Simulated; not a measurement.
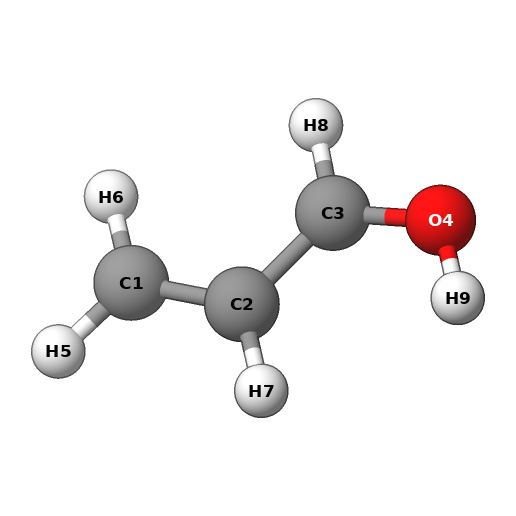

The atoms are numbered. The species has charge +1 and is a spin singlet. The computed structure is the end point of a PBE-D4/def2-SVP optimisation. No frequency run is at hand to confirm it as a minimum.

How are the neighbours of atom 1 arranged?

C1 has 3 neighbours (C2 at 1.37, H5 at 1.10, H6 at 1.10 Å); the arrangement is trigonal planar.

Describe the coordination of atom 3.

C3 has 3 neighbours (C2 at 1.42, O4 at 1.28, H8 at 1.11 Å); the arrangement is trigonal planar.

How are the neighbours of atom 4 arranged?

O4 has 2 neighbours (C3 at 1.28, H9 at 0.99 Å); the arrangement is bent.

What is the geometry at C2?

C2 has 3 neighbours (C1 at 1.37, C3 at 1.42, H7 at 1.10 Å); the arrangement is trigonal planar.

What is the dihedral angle C1–C2–C3–O4?

180° in size, that is anti.

Timing: the run behind this (9 atoms in its input) needed 11 s of wall time on 2 threads of Arm Neoverse V2. The host was shared with other jobs. The program was a development build.
